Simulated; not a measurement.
## What other settings do to the phonons of (CaO)1(YN)3 [001] superlattice, started as rocksalt type

Wanted: the effect of changed and faulty phonon settings on (CaO)1(YN)3 [001] superlattice, started as rocksalt type.

Program: an electronic-structure code. Level of theory: DFT PBEsol, scalar-relativistic, plane waves, PAW. Results are calculated unless marked as measured.

The structure was built from a prototype and need not be the compound's stable phase.

**1. The starting structure**

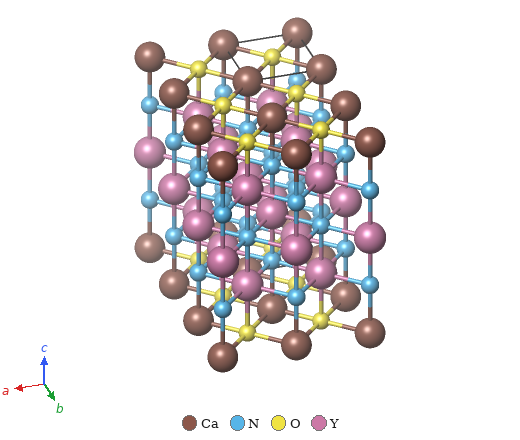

The starting structure, seen from a free direction (calcium brown, nitrogen blue, oxygen yellow, yttrium pink). 2×3×1 cells are drawn. Some periodic images of atoms are drawn too.

Structure file:

```cif
data_structure
_symmetry_space_group_name_H-M 'P4/mmm'
_symmetry_Int_Tables_number 123
_cell_length_a 3.4207
_cell_length_b 3.4207
_cell_length_c 9.6856
_cell_angle_alpha 90.000
_cell_angle_beta 90.000
_cell_angle_gamma 90.000
_cell_volume 113.33
loop_
_atom_site_label
_atom_site_type_symbol
_atom_site_symmetry_multiplicity
_atom_site_Wyckoff_symbol
_atom_site_fract_x
_atom_site_fract_y
_atom_site_fract_z
_atom_site_occupancy
Ca1 Ca 1 a 0.00000 0.00000 0.00000 1
N1 N 2 g 0.00000 0.00000 0.25204 1
N2 N 1 d 0.50000 0.50000 0.50000 1
O1 O 1 c 0.50000 0.50000 0.00000 1
Y1 Y 2 h 0.50000 0.50000 0.24983 1
Y2 Y 1 b 0.00000 0.00000 0.50000 1
```

**2. Modes at Γ**

The cell comes from relaxations at this level that are not shown. The zone centre is the only wavevector solved here; it holds the modes that light can see, as far as symmetry allows. The response to a homogeneous field gives the Born charges and the dielectric tensor.

input.yaml

```yaml
crystal:
  lattice:
    - [2.4188028284, 2.4188028284, 0.0]
    - [-2.4188028284, 2.4188028284, 0.0]
    - [0.0, 0.0, 9.685601662]
  atoms:
    - { symbol: Ca, position: [0.0, 0.0, 0.0] }
    - { symbol: "N", position: [1.0, 0.0, 0.2520368508] }
    - { symbol: "N", position: [0.5, 0.5, 0.5] }
    - { symbol: "N", position: [1.0, 0.0, 0.7479631492] }
    - { symbol: O, position: [0.5, 0.5, 0.0] }
    - { symbol: "Y", position: [0.5, 0.5, 0.2498251124] }
    - { symbol: "Y", position: [0.0, 0.0, 0.5] }
    - { symbol: "Y", position: [0.5, 0.5, 0.7501748876] }
kpoints:
  mp_grid: { grid: [12, 12, 4] }
hamiltonian:
  xc: pbesol
scf:
  occupations: { method: fixed }
output:
  eigenvalues: true
phonons:
  method: dfpt
  dielectric: true
  rigid_motions: translations
```

The run is started by

```
$ dft run input.yaml --threads 8 --pin off --max-ram 14336MiB --backend cpu --events-out ev --progress --plain --runs-dir out
```

Numbers of over 12 decimals in the logs are rounded to 6 here.

Output:

```text
Engine: dft, x86_64-unknown-linux-gnu
Pseudopotentials: kind: paw
Pseudopotential: Ca, paw, valence charge 10, recommended cutoff 420 eV (normal), Ca.paw
Pseudopotential: N, paw, valence charge 5, recommended cutoff 420 eV (normal), N.paw
Pseudopotential: O, paw, valence charge 6, recommended cutoff 420 eV (normal), O.paw
Pseudopotential: Y, paw, valence charge 11, recommended cutoff 420 eV (normal), Y.paw
Functional definition: PBEsol
  exchange = pbesol_x
  correlation = pbesol_c
Crystal: 8 atoms, lattice volume = 113.333 Å³
Basis set: ecut = 420 eV, 2213 PW (Γ), exchange–correlation on 48×48×144 points (8 copies of the dense FFT grid, shifted against one another)
Bands: 40, of which v1, the nominal top of the filled ones, is band 32 counted from 1 (31 counted from 0)
Symmetry: 16 space group operations
k-points: 164 of 576 (irreducible under 2 space group operations, time reversal used)
Non-local potential: Ca, projectors of the file, l = 0: 3, l = 1: 2, l = 2: 2
Non-local potential: N, projectors of the file, l = 0: 2, l = 1: 2, l = 2: 1
Non-local potential: O, projectors of the file, l = 0: 2, l = 1: 2, l = 2: 1
Non-local potential: Y, projectors of the file, l = 0: 3, l = 1: 2, l = 2: 2, l = 3: 1
PAW form: soft (Blöchl's): semilocal exchange-correlation on the pseudo side does not see the compensation charge
PAW frozen core: Ca, regenerated for the run's functional, and the local potential with it (the file was generated under x = pbe(κ = 0.804, μ = 0.219515), c = pbe(β = 0.066725))
PAW frozen core: N, regenerated for the run's functional, and the local potential with it (the file was generated under x = pbe(κ = 0.804, μ = 0.219515), c = pbe(β = 0.066725))
PAW frozen core: O, regenerated for the run's functional, and the local potential with it (the file was generated under x = pbe(κ = 0.804, μ = 0.219515), c = pbe(β = 0.066725))
PAW frozen core: Y, regenerated for the run's functional, and the local potential with it (the file was generated under x = pbe(κ = 0.804, μ = 0.219515), c = pbe(β = 0.066725))
PAW one-centre angular grid: Ca, 110 points (default); XC on 64 Gauss nodes
PAW one-centre angular grid: N, 110 points (default); XC on 64 Gauss nodes
PAW one-centre angular grid: O, 110 points (default); XC on 64 Gauss nodes
PAW one-centre angular grid: Y, 590 points (default); XC on 64 Gauss nodes
Initial density: superposition of atomic densities (neutral atoms: chi_scale 0, normalization atom), corrected by the library's trained network
Initial wavefunctions: pseudopotential atomic-orbital guess
Functional: x = pbesol(κ = 0.804, μ = 0.123457), c = pbesol(β = 0.046)
SCF iter   1: F=—  HF=-14889.699502 eV  |F-HF|=—  |Δ(HF+E_count)|=         —  Δρ=1.46e-2  dr2=3.06e-1  ethr=1.77e-3  ⟨swp⟩=5.6  Hψ=25462  notcnv=0  defer=896
preconditioner: auto → Resta (q_TF=auto, 2.480 Å⁻¹)  ε∞=3.7  [insulator: Δε(μ)=0.091 eV  Ē_g=15.942 eV  n_scr=26 (ndim 8)  ℏωp=26.1 eV  f_vac=0.000  ε∞_Penn≈3.7]
SCF iter   2: F=—  HF=-14889.643049 eV  |F-HF|=—  |Δ(HF+E_count)|=   5.65e-2  Δρ=5.47e-3  dr2=3.12e-2  ethr=4.78e-4  ⟨swp⟩=2.1  Hψ=10540  notcnv=0  defer=964
SCF iter   3: F=—  HF=-14889.636227 eV  |F-HF|=—  |Δ(HF+E_count)|=   6.82e-3  Δρ=1.29e-3  dr2=2.19e-3  ethr=4.87e-5  ⟨swp⟩=2.0  Hψ=8838  notcnv=0  defer=984
SCF iter   4: F=—  HF=-14889.635717 eV  |F-HF|=—  |Δ(HF+E_count)|=   5.10e-4  Δρ=3.36e-4  dr2=1.40e-4  ethr=3.42e-6  ⟨swp⟩=2.5  Hψ=10986  notcnv=0  defer=983
SCF iter   5: F=—  HF=-14889.635710 eV  |F-HF|=—  |Δ(HF+E_count)|=   7.14e-6  Δρ=1.78e-4  dr2=3.76e-5  ethr=2.18e-7  ⟨swp⟩=2.0  Hψ=8642  notcnv=0  defer=890
SCF iter   6: F=—  HF=-14889.635704 eV  |F-HF|=—  |Δ(HF+E_count)|=   6.06e-6  Δρ=6.61e-5  dr2=4.16e-6  ethr=5.87e-8  ⟨swp⟩=2.0  Hψ=8667  notcnv=0  defer=694
SCF iter   7: F=—  HF=-14889.635704 eV  |F-HF|=—  |Δ(HF+E_count)|=   3.55e-7  Δρ=1.62e-5  dr2=2.33e-7  ethr=6.50e-9  ⟨swp⟩=2.0  Hψ=8594  notcnv=0  defer=620
SCF iter   8: F=—  HF=-14889.635704 eV  |F-HF|=—  |Δ(HF+E_count)|=   7.95e-8  Δρ=4.44e-6  dr2=2.37e-8  ethr=3.65e-10  ⟨swp⟩=2.0  Hψ=8742  notcnv=0  defer=620
SCF iter   9: F=—  HF=-14889.635704 eV  |F-HF|=—  |Δ(HF+E_count)|=  6.00e-10  Δρ=2.05e-6  dr2=5.19e-9  ethr=3.70e-11  ⟨swp⟩=2.0  Hψ=8647  notcnv=0  defer=620
SCF iter  10: F=—  HF=-14889.635704 eV  |F-HF|=—  |Δ(HF+E_count)|=  5.09e-10  Δρ=5.53e-7  dr2=3.37e-10  ethr=8.11e-12  ⟨swp⟩=2.0  Hψ=8233  notcnv=0  defer=620
SCF iter  11: F=-14889.635704 eV  HF=-14889.635704 eV  |F-HF|=7.28e-12  |Δ(HF+E_count)|=  4.37e-11  Δρ=8.34e-8  dr2=9.87e-12  ethr=1.00e-12  ⟨swp⟩=16.3  Hψ=42768  notcnv=0
SCF 1 converged in 11 iterations: F = -14889.635704 eV  dr2 = 9.87e-12
  greatest PAW one-centre occupation: 0.996 electrons in one spin orbital (limit 2), on the Ca atom at site 0 (counted from 0), in its partial waves of l = 0
NSCF: frozen V_eff on 7 k-points
DFPT response loops at Γ: preconditioner auto → Resta (q_TF=auto, 2.480 Å⁻¹)  ε∞=14.4 (no band partly filled); β = 1.00, the filter's whole step (`scf.mixing.beta` (0.50) is not read by the response loops at its default; to damp them type it under 1.00, their step now; it binds the ground state too); Broyden in place of MSR1
── the response to a field inside a basis, on 20×20×8 k-points: an SCF that follows is theirs, and a resumed run solves both again ──
Bands: 33, of which v1, the nominal top of the filled ones, is band 32 counted from 1 (31 counted from 0)
k-points: 220
Initial density: handed on by an earlier stage of this run
Initial wavefunctions: pseudopotential atomic-orbital guess (no wavefunctions were taken with the density)
Eigensolver: Dense (220 Hₖ)
SCF iter   1: F=—  HF=-14889.577929 eV  |F-HF|=—  |Δ(HF+E_count)|=         —  Δρ=2.90e-4  dr2=2.56e-5  ethr=1.00e-1
preconditioner: auto → Resta (q_TF=auto, 2.480 Å⁻¹)  ε∞=4.5  [insulator: Δε(μ)=0.396 eV  Ē_g=13.903 eV  n_scr=26 (ndim 8)  ℏωp=26.1 eV  f_vac=0.000  ε∞_Penn≈4.5]
SCF iter   2: F=—  HF=-14889.577934 eV  |F-HF|=—  |Δ(HF+E_count)|=   4.98e-6  Δρ=1.43e-4  dr2=9.92e-6  ethr=4.01e-8
SCF iter   3: F=—  HF=-14889.577936 eV  |F-HF|=—  |Δ(HF+E_count)|=   2.10e-6  Δρ=6.67e-5  dr2=1.76e-6  ethr=1.55e-8
SCF iter   4: F=-14889.577936 eV  HF=-14889.577936 eV  |F-HF|=2.38e-9  |Δ(HF+E_count)|=   3.87e-7  Δρ=6.85e-6  dr2=3.47e-8  ethr=2.76e-9
SCF 1 converged in 4 iterations: F = -14889.577936 eV  dr2 = 3.47e-8
DFPT response loops at Γ: preconditioner auto → Resta (q_TF=auto, 2.480 Å⁻¹)  ε∞=12.3 (no band partly filled); β = 1.00, the filter's whole step (`scf.mixing.beta` (0.50) is not read by the response loops at its default; to damp them type it under 1.00, their step now; it binds the ground state too); Broyden in place of MSR1
WARN: field response: inside a basis, on 20×20×8 points, no mesh in reach settles it: take ε∞, Z* and everything formed from them with what they may err, as stated (eps_inf_uncertainty, zstar_uncertainty_e), and compare with field_mesh: kpoints on a denser kpoints.mp_grid
WARN: field response: ε∞ stands inside a basis, on 20×20×8 points; the force constants stand on the 12×12×4 k-mesh, whose period is 9.83 times the interband length at k = (0.0000, 0.0000, 0.0000), direct gap 0.290 eV, under 14: take them and everything formed from them as unconverged, and compare with a denser kpoints.mp_grid
SCF converged after 11 iterations
Free energy (F): -14889.635704 eV
Harris-Foulkes:  -14889.635704 eV  (|F-HF|=7.28e-12)
Internal energy: -14889.635704 eV  (E = F + TS)
E sigma→0 (E₀):  -14889.635704 eV
Fermi energy:    11.466454 eV
--- Per-component energies (eV) ---
  E_band       = -237.319071
  E_kinetic    = 1767.669182
  E_local      = -2670.567674  (includes V_loc(G=0)·N_el)
  E_nonlocal   = 402.595293
  E_hartree    = 840.738431
  E_xc         = -911.420628
  E_vxc        = -1098.386626  (∫ρ·V_xc dr)
  E_paw        = -9675.413783  (= ΣΔE_a)
  E_vpaw       = -320.108760  (= ΣTr[D̂ρ^β])
  E_aug_tail   = 0.002677  (compensation charges beyond the density's cutoff)
  E_ewald      = -4643.923901
  E_core_change = 0.684697  (= ΣΔE_core)
  E_smearing   = -0.000000  (= −TS)
  E_closure    = -0.000000  (closes the sum)
  Σ components = -14889.635704   (vs F -14889.635704, Δ=0.00e0)
--- Band table (eV; the first three rows and the last of 164) ---
  k-point 0: bands = [... 28 lower, 11.1116, 11.1442, 11.4665, 11.4665, 11.7567, 12.6921, 13.4709, 14.9065, ... 4 higher]
  k-point 1: bands = [... 28 lower, 11.1386, 11.1386, 11.4191, 11.4191, 11.8027, 12.5130, 13.7115, 15.0621, ... 4 higher]
  k-point 2: bands = [... 28 lower, 11.1801, 11.1801, 11.3597, 11.3597, 11.8654, 12.3569, 13.9508, 14.8896, ... 4 higher]
  k-point 163: bands = [... 28 lower, 10.1645, 10.4955, 10.6025, 10.6025, 12.9483, 12.9483, 13.5605, 13.5605, ... 4 higher]
--- Phonons (Γ-DFPT): 12 representative perturbations + reference, on 164 of 576 k-points (Σ response iterations 38) ---
  k mesh reduced under 2 symmetry operations, with k and −k counted as one. Each operation leaves every solved perturbation unchanged. A smaller set is not considered because the run solves the response to a homogeneous field
  ASR residual: 1.194e-4 → 0.000e0 eV/Å²; symmetrization residual: 1.424e-5 eV/Å²
  ASR residual per site (eV/Å²): 5.16e-5 1.09e-5 1.19e-4 1.09e-5 7.17e-5 2.51e-5 8.04e-6 2.51e-5
  Γ frequencies (cm⁻¹): 0.00 0.00 0.00 121.01 121.01 138.72 138.72 167.95 167.95 187.94 194.72 205.44 205.44 218.58 247.30 247.30 280.62 283.88 283.88 286.87 286.87 431.45 510.61 529.94
  ε∞ (high-frequency dielectric tensor):
       10.778548    -0.000000    -0.000000
       -0.000000    10.778548    -0.000000
       -0.000000    -0.000000     8.067707
  ε⁰ (static dielectric tensor: ions relaxed, cell fixed):
       77.243007     0.000000    -0.000000
        0.000000    77.243007    -0.000000
       -0.000000    -0.000000    49.470392
  ε⁰ − ε∞ (ionic part):
       66.464459     0.000000    -0.000000
        0.000000    66.464459    -0.000000
       -0.000000    -0.000000    41.402685
  softest optical mode at Γ: 121.01 cm⁻¹; the repairs (sum rule, projections) moved no ω² at Γ by more than (2.99 cm⁻¹)²
  Born effective charges Z* (e; rows j = field, columns β = displacement):
    site 0:
         2.37648   -0.00000   -0.00000
        -0.00000    2.37648   -0.00000
        -0.00000   -0.00000    3.55453
    site 1:
        -4.73922    0.00000    0.00000
        -0.00000   -4.73922    0.00000
         0.00000    0.00000   -3.47282
    site 2:
        -4.25814   -0.00000    0.00000
        -0.00000   -4.25814    0.00000
         0.00000   -0.00000   -3.30088
    site 3:
        -4.73922   -0.00000    0.00000
         0.00000   -4.73922    0.00000
         0.00000    0.00000   -3.47282
    site 4:
        -2.40604    0.00000    0.00000
         0.00000   -2.40604   -0.00000
         0.00000   -0.00000   -4.18634
    site 5:
         4.64898   -0.00000   -0.00000
        -0.00000    4.64898   -0.00000
        -0.00000   -0.00000    3.88545
    site 6:
         4.46819   -0.00000   -0.00000
        -0.00000    4.46819   -0.00000
        -0.00000   -0.00000    3.10740
    site 7:
         4.64898   -0.00000   -0.00000
        -0.00000    4.64898   -0.00000
        -0.00000   -0.00000    3.88545
  Z* charge neutrality: 1.771e-2 e pre-enforcement
  solved inside a basis spanned on kpoints, on 20×20×8 k-points transformed towards the longest dipole, which do not settle them: ε∞ is read to err by 1.1e-1, Z* by 1.3e-1 e (field_mesh: kpoints solves on kpoints); Z* is corrected for what the basis lacks
  optical modes at Γ without the LO–TO term, one row a degenerate level:
      ω (cm⁻¹)  modes    IR ((D/Å)²/amu)
        121.01      2             0.0000
        138.72      2             2.3323
        167.95      2            75.8937
        187.94      1             0.0000
        194.72      1            66.8660
        205.44      2           173.0991
        218.58      1             3.1221
        247.30      2             0.0000
        280.62      1            28.3333
        283.88      2             0.0417
        286.87      2            12.3316
        431.45      1             1.8432
        510.61      1             0.3969
        529.94      1             0.0000
  optical modes at Γ + LO–TO along q̂ = [1.0000, 0.0000, 0.0000]:
      ω (cm⁻¹)  modes    IR ((D/Å)²/amu)
        121.01      2             0.0000
        138.72      1             1.1661
        139.20      1             0.0049
        167.95      1            37.9468
        179.66      1             0.1032
        187.94      1             0.0000
        194.72      1            66.8660
        205.44      1            86.5496
        218.58      1             3.1221
        247.30      2             0.0000
        280.62      1            28.3333
        282.46      1             0.3012
        283.88      1             0.0209
        283.91      1             0.0044
        286.87      1             6.1658
        431.45      1             1.8432
        510.61      1             0.3969
        520.29      1           131.4355
        529.94      1             0.0000
  optical modes at Γ + LO–TO along q̂ = [0.0000, 1.0000, 0.0000]:
      ω (cm⁻¹)  modes    IR ((D/Å)²/amu)
        121.01      2             0.0000
        138.72      1             1.1661
        139.20      1             0.0049
        167.95      1            37.9468
        179.66      1             0.1032
        187.94      1             0.0000
        194.72      1            66.8660
        205.44      1            86.5496
        218.58      1             3.1221
        247.30      2             0.0000
        280.62      1            28.3333
        282.46      1             0.3012
        283.88      1             0.0209
        283.91      1             0.0044
        286.87      1             6.1658
        431.45      1             1.8432
        510.61      1             0.3969
        520.29      1           131.4355
        529.94      1             0.0000
  optical modes at Γ + LO–TO along q̂ = [0.0000, 0.0000, 1.0000]:
      ω (cm⁻¹)  modes    IR ((D/Å)²/amu)
        121.01      2             0.0000
        138.72      2             2.3323
        167.95      2            75.8937
        187.94      1             0.0000
        205.44      2           173.0991
        217.35      1             0.0157
        247.30      2             0.0000
        256.05      1             0.7056
        283.88      2             0.0417
        286.87      2            12.3316
        425.05      1             2.7189
        505.72      1             9.7651
        529.94      1             0.0000
        544.67      1            87.3560
```

Elapsed: 2.2 min, on 8 threads of Intel Xeon Platinum 8488C (Sapphire Rapids), shared host; peak memory 3.4 GiB; 16 min of CPU time.

Numbers from this step:

```yaml
gap_on_the_k_mesh: 0.2902 eV
volume_per_atom: 14.17 Å³
sum_rule_residual_before_enforcement: 1.19e-4 eV/Å²
miss_of_the_charge_sum_rule: 0.01771 e
estimated_error_of_the_dielectric_tensor: 0.1114
estimated_error_of_the_born_charges: 0.1273 e
point_group: 4/mmm
highest_optical_mode_at_the_zone_centre_no_lo_to_term: 529.9 cm⁻¹
lowest_optical_zone_centre_mode: 121.0 cm⁻¹
mean_high_frequency_dielectric_constant: 9.875
largest_born_charge_third_of_the_trace: 4.394 e
mean_static_dielectric_constant: 67.99
top_of_the_zone_centre_spectrum_with_the_field: 544.7 cm⁻¹
```

Without the LO-TO term. Patterns of degenerate modes are one choice out of their space. The modes at Γ (shares of kinetic energy by element, %):

```
mode  frequency (cm⁻¹)  symmetry  Ca %  N %  O %  Y %
   1               0.0  acoustic    11   12    4   73
   2               0.0  acoustic    11   12    4   73
   3               0.0  acoustic    11   12    4   73
   4             121.0        Eg     0    2    0   98
   5             121.0        Eg     0    2    0   98
   6             138.7        Eu    26    0    6   67
   7             138.7        Eu    26    0    6   67
   8             167.9        Eu    21   24    7   48
   9             167.9        Eu    21   24    7   48
  10             187.9       A1g     0    8    0   92
  11             194.7       A2u     0   29   36   35
  12             205.4        Eu    32   59    0    9
  13             205.4        Eu    32   59    0    9
  14             218.6       A2u    18    4   14   64
  15             247.3        Eg     0   98    0    2
  16             247.3        Eg     0   98    0    2
  17             280.6       A2u    62   19    1   18
  18             283.9        Eu    10   11   78    0
  19             283.9        Eu    10   11   78    0
  20             286.9        Eu     0   94    4    2
  21             286.9        Eu     0   94    4    2
  22             431.4       A2u     3   72   22    3
  23             510.6       A2u     6   65   23    6
  24             529.9       A1g     0   92    0    8
```

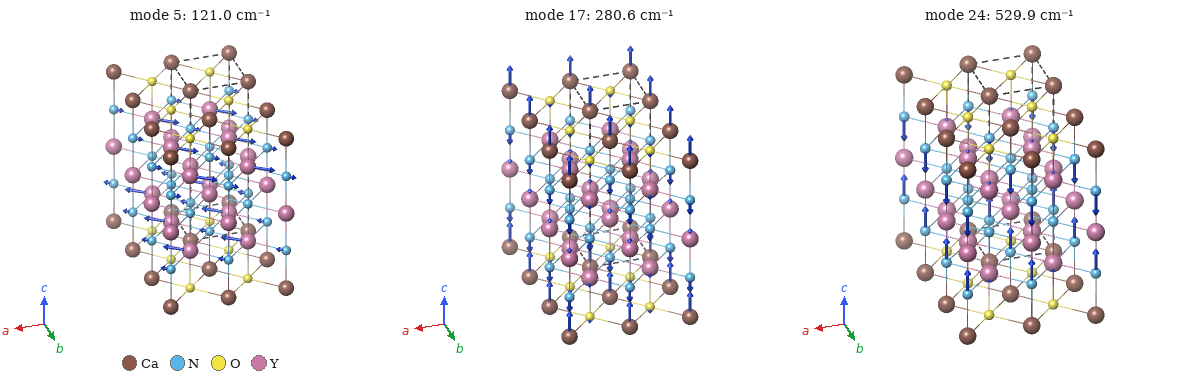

Displacement patterns of modes 5, 17 and 24 at Γ; arrows are exaggerated. 2×3×1 cells are drawn. Some periodic images of atoms are drawn too.

Before it was imposed, the acoustic sum rule was missed by 1.2e-4 eV/Å² and the charge sum rule by 0.018 e. Small misses are needed for a sound result but don't prove that mesh and cutoff are converged. The lowest optical mode is real, 121 cm⁻¹.

The log warns of the k mesh: “the force constants stand on the 12×12×4 k-mesh, whose period is 9.83 times the interband length at k = (0.0000, 0.0000, 0.0000), direct gap 0.290 eV, under 14: take them and everything formed from them as unconverged”.

**3. Test: a supercell key**

The change under test: a supercell key. Against the base run the input also has no field response and a cap on SCF iterations.

input.yaml: that of step 2 with these lines changed.

```diff
@@ -20,2 +20,3 @@
   occupations: { method: fixed }
+  max_iter: 100
 output:
@@ -24,3 +25,2 @@
   method: dfpt
-  dielectric: true
-  rigid_motions: translations
+  supercell: [2, 2, 2]
```

Output:

```text
Error: invalid value for `phonons.supercell`: set with method: dfpt — a finite-displacement knob: the key is read under method: fd alone, which displaces atoms in that supercell; dfpt displaces nothing. How far the force constants reach is set under fd by supercell's repeats or qmesh's divisions, and under dfpt by the divisions of qmesh, the mesh of wave vectors that it solves, the costly one; without qmesh dfpt forms no density of states and no thermodynamic sums. Remove supercell
```

Wall time 0.02 s (8 threads); peak memory 0.04 GiB.

The input was rejected at the start.

The program's message: “Error: invalid value for `phonons.supercell`: set with method: dfpt — a finite-displacement knob: the key is read under method: fd alone, which displaces atoms in that supercell; dfpt displaces nothin …”

The fault put into the input: a supercell asked of linear response.

**4. What came out**

| Property | Result |
| --- | --- |
| highest optical mode at the zone centre (no LO-TO term), base | 530 cm⁻¹ |
| lowest optical zone-centre mode, base | 121 cm⁻¹ |

**Reading.** With a supercell key the run was refused at the start: a supercell asked of linear response. With the field response the log warns that the k mesh is coarse for the force constants too, so the frequencies may not be converged. In at least one run the field response is not settled by the k meshes in reach, so its dielectric tensor, Born charges and longitudinal modes are rough. The starting cell was built on a prototype and not taken from a measurement, so the phase need not exist. These are harmonic frequencies at zero temperature: anharmonic shifts, linewidths and thermal expansion are left out.

[Logs are printed without paths, hosts, clocks, repeated set-up lines and the standing remarks that a program may print on its own settings, such as how far it seeks lower states.]

[Hosts, paths, dates, database ids (printed as entryN), source tags and the programs' standing remarks are cut or masked in the printed files.]
